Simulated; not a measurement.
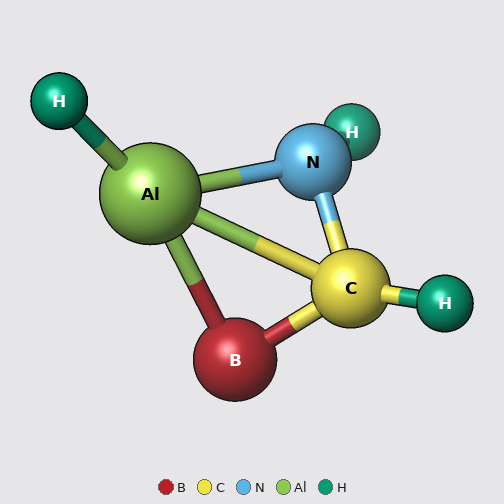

(Drawn from a calculation with the program.)

The picture shows a molecular structure as a ball-and-stick model. Every bond is drawn as one stick, whatever its order.

Description:

Formula CH₃AlBN. This geometry has C1 symmetry.

The run behind this (7 atoms in its input) took 16 s of wall time on 2 threads of Arm Neoverse V2. The host was shared, and the program was a development build.
